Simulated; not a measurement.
# Ir: single-point calculation

The run: single-point calculation of Ir (1 atom in the cell). Method and program: DFT, PBE, plane waves, PAW, no spin polarisation (unnamed code).

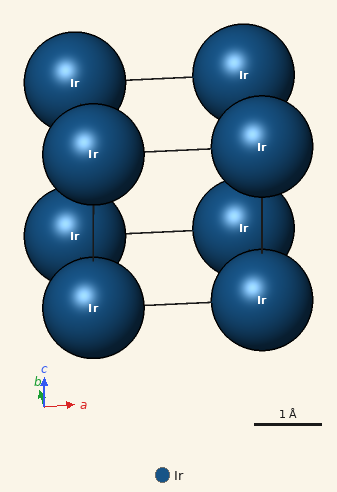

**Figure 1.** The structure (spheres-only view of the cell of the calculation, seen at an oblique angle). An atom can appear more than once, as a periodic image.

### Summary

- outcome: converged
- space group (tolerance 0.01 Å): Pm-3m (221)
- electrons treated: 15
- free energy: −11158.2815 eV
- Fermi energy: 20.364 eV
- pressure: 5.44 GPa
- largest force (length of the vector): under 0.001 eV/Å
- hardware: 1 thread of Intel Xeon @ 2.50GHz (Skylake/Cascade Lake), 12 GiB of memory available, shared host
- wall time: 3.1 s
- peak memory: 0.33 GiB

### Remarks

Settings chosen away from the usual ones: basis.ecutwfc = "22.0 Ry", hamiltonian.pseudopotentials = {"kind": "paw", "source": "jth"}. These settings are looser than, or depart from, a standard set-up, so the numbers are not reference values for this system. Notes on the run: the cutoff is below the recommended one; the field gradients leave out spin–orbit coupling. Spin–orbit coupling is left out, which matters for Ir.

### Input file
```yaml
crystal:
  lattice:
    - [2.552716892, 0.0, 0.0]
    - [0.0, 2.552716892, 0.0]
    - [0.0, 0.0, 2.552716892]
  atoms:
    - { symbol: Ir, position: [0.0, 0.0, 0.0] }
kpoints:
  mp_grid: { grid: [14, 14, 14] }
scf:
  occupations: { method: fermi_dirac, width: 0.05 }
hamiltonian:
  xc: pbe
  pseudopotentials: { kind: paw, source: jth }
output:
  forces: true
  stress: true
  eigenvalues: true
  efg: { contact_densities: true }
  write_density: true
  write_potential: true
  elf: true
  volumetric_format: npy
basis:
  ecutwfc: "22.0 Ry"
```

Run as:
```bash
dft run input.yaml --threads 1 --pin off --max-ram 2048MiB --backend cpu --events-out ev --progress --plain --runs-dir out
```

### The program's output
```
Warning: basis.ecutwfc = 299.325248705868 eV is below the records' recommended 720 eV, and the density's cutoff is lower with it unless basis.ecutrho_ratio is high enough to keep the records' density cutoff: compare with a run at a higher cutoff
Warning: [file] the checks of this Ir dataset prove no rule for summing its radial tables, as where they were carried onto another mesh than they were made on, and Gregory's rule is taken, under which a leading mesh point left out moves its sums only by what lay on the interval it spanned. That does not make them correct, and they differ from Quantum ESPRESSO's on this file; a re-export a fraction of a mesh step off can move them. hamiltonian.pseudopotentials.radial_quadrature: simpson_from_first_knot sums it by `pw.x`'s rule; on a PAW file no value gives `pw.x`'s numbers. What more to know: hamiltonian.pseudopotentials.radial_quadrature, in the input reference
Ir: output.efg is read without spin–orbit coupling, which moves field gradients at and beside such atoms by some per cent and up to a factor of two; PAW files take it under magnetization.noncollinear and magnetization.spin_orbit
Engine: dft, x86_64-unknown-linux-gnu
Pseudopotentials: kind: paw
Pseudopotential: Ir, paw, valence charge 15, recommended cutoff 720 eV (normal), Ir.paw
Functional definition: PBE
  parameter kappa = 0.804
  parameter beta = 0.06672455060314922
  exchange = pbe_x(kappa = kappa, mu = beta*pi^2/3)
  correlation = pbe_c(beta = beta)
Crystal: 1 atoms, lattice volume = 16.634 Å³
Basis set: ecut = 299.325248705868 eV, 179 PW (Γ), exchange–correlation on 30×30×30 points (8 copies of the dense FFT grid, shifted against one another)
Bands: 12, of which v1, the nominal top of the filled ones, is band 8 counted from 1 (7 counted from 0)
Symmetry: 48 space group operations
Space group: Pm-3m (ITA 221), of the structure as read, at distance tolerance 2.6e-5 Å
k-points: 120 of 2744
Non-local potential: Ir, projectors of the file, l = 0: 2, l = 1: 2, l = 2: 2
PAW form: soft (Blöchl's): semilocal exchange-correlation on the pseudo side does not see the compensation charge
PAW one-centre angular grid: Ir, 590 points (default); XC on 64 Gauss nodes
Initial density: superposition of atomic densities (chi_scale 0.1, normalization cell)
Initial wavefunctions: pseudopotential atomic-orbital guess
Functional: x = pbe(κ = 0.804, μ = 0.2195149727645171), c = pbe(β = 0.06672455060314922)
SCF iter   1: F=—  HF=-11158.656882 eV  |F-HF|=—  |Δ(HF+E_count)|=         —  Δρ=8.35e-2  dr2=1.23e0  ethr=3.10e-3  ⟨swp⟩=9.7  Hψ=12834  notcnv=0
preconditioner: auto → none  [metal: Δε(μ)=0.020 eV  Ē_g=11.565 eV  σ=0.050 eV  W_gap=0.10  n_scr=6 (ndim 8)  ℏωp=27.3 eV  f_vac=0.000  D(μ)=1.60/eV (n_scr^D=18)  sad-step TF]
SCF iter   2: F=—  HF=-11158.395371 eV  |F-HF|=—  |Δ(HF+E_count)|=   2.62e-1  Δρ=4.13e-2  dr2=3.05e-1  ethr=3.10e-3  ⟨swp⟩=2.2  Hψ=3033  notcnv=0  defer=28
SCF iter   3: F=—  HF=-11158.276652 eV  |F-HF|=—  |Δ(HF+E_count)|=   1.19e-1  Δρ=1.72e-3  dr2=1.42e-4  ethr=2.03e-3  ⟨swp⟩=2.2  Hψ=2341  notcnv=0  defer=28
SCF iter   4: F=—  HF=-11158.281471 eV  |F-HF|=—  |Δ(HF+E_count)|=   4.82e-3  Δρ=1.50e-3  dr2=3.87e-4  ethr=9.47e-7  ⟨swp⟩=2.7  Hψ=3590  notcnv=0  defer=26
SCF iter   5: F=—  HF=-11158.281548 eV  |F-HF|=—  |Δ(HF+E_count)|=   7.72e-5  Δρ=1.10e-4  dr2=1.30e-6  ethr=9.47e-7  ⟨swp⟩=2.0  Hψ=2115  notcnv=0  defer=26
SCF iter   6: F=—  HF=-11158.281474 eV  |F-HF|=—  |Δ(HF+E_count)|=   7.44e-5  Δρ=6.59e-6  dr2=2.22e-9  ethr=6.67e-10  ⟨swp⟩=11.7  Hψ=11257  notcnv=0
SCF iter   7: F=-11158.281474 eV  HF=-11158.281474 eV  |F-HF|=5.46e-12  |Δ(HF+E_count)|=   3.55e-9  Δρ=4.87e-7  dr2=3.07e-11  ethr=1.48e-11  ⟨swp⟩=5.0  Hψ=6758  notcnv=0
SCF 1 converged in 7 iterations: F = -11158.281474 eV  dr2 = 3.07e-11
  greatest PAW one-centre occupation: 0.997 electrons in one spin orbital (limit 2), on the Ir atom at site 0 (counted from 0), in its partial waves of l = 1
```

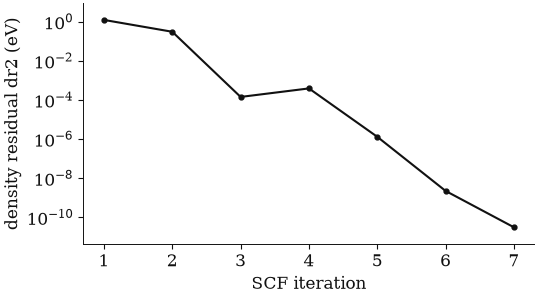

**Figure 2.** Convergence of the self-consistent field: density residual dr2 against the SCF iteration. The residual comes down, with one marked jump up, by a factor of about 2.5, at step 4.

```
SCF converged after 7 iterations
Free energy (F): -11158.281474 eV
Harris-Foulkes:  -11158.281474 eV  (|F-HF|=5.46e-12)
Internal energy: -11158.271078 eV  (E = F + TS)
E sigma→0 (E₀):  -11158.276276 eV
Entropy (-TS):   -0.010396 eV (-10.396 meV/atom)
Fermi energy:    20.364195 eV
--- Per-component energies (eV) ---
  E_band       = -19.369592
  E_kinetic    = 263.129190
  E_local      = -957.392194  (includes V_loc(G=0)·N_el)
  E_nonlocal   = 435.231146
  E_hartree    = 294.470470
  E_xc         = -97.426580
  E_vxc        = -119.136809  (∫ρ·V_xc dr)
  E_paw        = -9295.728258  (= ΣΔE_a)
  E_vpaw       = -230.142806  (= ΣTr[D̂ρ^β])
  E_aug_tail   = 0.000772  (compensation charges beyond the density's cutoff)
  E_ewald      = -1800.555623
  E_smearing   = -0.010396  (= −TS)
  E_closure    = -0.000000  (closes the sum)
  Σ components = -11158.281474   (vs F -11158.281474, Δ=0.00e0)
--- Forces (eV/Å), atoms counted from 1 ---
  atom   1  Ir     0.00000000    -0.00000000     0.00000000
  max |Σ_I F_I| component: 9.86e-32 eV/Å
--- Stress (GPa, compression-positive) ---
        5.440947       0.000000       0.000000
        0.000000       5.440947       0.000000
        0.000000       0.000000       5.440947
  P = ⅓ Tr σ = 5.4409 GPa (54.409 kbar)
--- PAW observables at the nuclei: V_zz in 10²¹ V/m², potentials from the cell's mean, atoms counted from 1 ---
  atom   1  Ir V_zz =    -0.000000   η = 0.0000   by run symmetry: forbidden
            electrostatic potential = -15667.602424 V   contact ρ = none
--- Band table (eV; the first three rows and the last of 120) ---
  k-point 0: bands = ["-28.4133", "-28.4133", "-28.4133", "11.0550", "14.2619", "14.2619", "21.7031", "21.7031", "21.7031", "29.5182", "35.8287", "35.8287"]
  k-point 1: bands = ["-28.4538", "-28.4103", "-28.4103", "11.2165", "14.2949", "14.4185", "21.5217", "21.5217", "21.7169", "29.1059", "34.8339", "36.1320"]
  k-point 2: bands = ["-28.5649", "-28.4010", "-28.4010", "11.6584", "14.3909", "14.9006", "21.0458", "21.0458", "21.7555", "29.1161", "32.8755", "36.9647"]
  k-point 119: bands = ["-29.0121", "-29.0121", "-29.0121", "15.0663", "15.0663", "15.0663", "24.0189", "24.0189", "28.1858", "29.3787", "31.2020", "31.2020"]
```

### File rho_z.tsv
```
# z_ang	rho[e/angstrom^3]
# format = dft-planar-average/11
# lattice	2.552716892	0.000000000	0.000000000
# lattice	0.000000000	2.552716892	0.000000000
# lattice	0.000000000	0.000000000	2.552716892
# sites	1
# site	77	0.000000000	0.000000000	0.000000000
0.000000	1.766841e0
0.170181	1.679097e0
0.340362	1.432491e0
0.510543	1.080902e0
0.680725	7.177754e-1
0.850906	4.398430e-1
1.021087	2.906317e-1
1.191268	2.389203e-1
1.361449	2.389203e-1
1.531630	2.906317e-1
1.701811	4.398430e-1
1.871992	7.177754e-1
2.042174	1.080902e0
2.212355	1.432491e0
2.382536	1.679097e0
```

### File v_z.tsv
```
# z_ang	v_es[eV]	v_tot[eV]
# format = dft-planar-average/11
# xc	pbe
# density_cutoff_ev	1197.300994823472
# datasets	Ir=:gregory:soft
# lattice	2.552716892	0.000000000	0.000000000
# lattice	0.000000000	2.552716892	0.000000000
# lattice	0.000000000	0.000000000	2.552716892
# sites	1
# site	77	0.000000000	0.000000000	0.000000000
0.000000	-9.283738e0	-2.338549e1
0.170181	-7.144416e0	-2.126234e1
0.340362	-1.593302e0	-1.551512e1
0.510543	5.532352e0	-7.776536e0
0.680725	1.236513e1	4.607667e-2
0.850906	1.744780e1	6.310753e0
1.021087	2.028186e1	1.014103e1
1.191268	2.148812e1	1.170052e1
1.361449	2.148812e1	1.170052e1
1.531630	2.028186e1	1.014103e1
1.701811	1.744780e1	6.310753e0
1.871992	1.236513e1	4.607667e-2
2.042174	5.532352e0	-7.776536e0
2.212355	-1.593302e0	-1.551512e1
2.382536	-7.144416e0	-2.126234e1
```
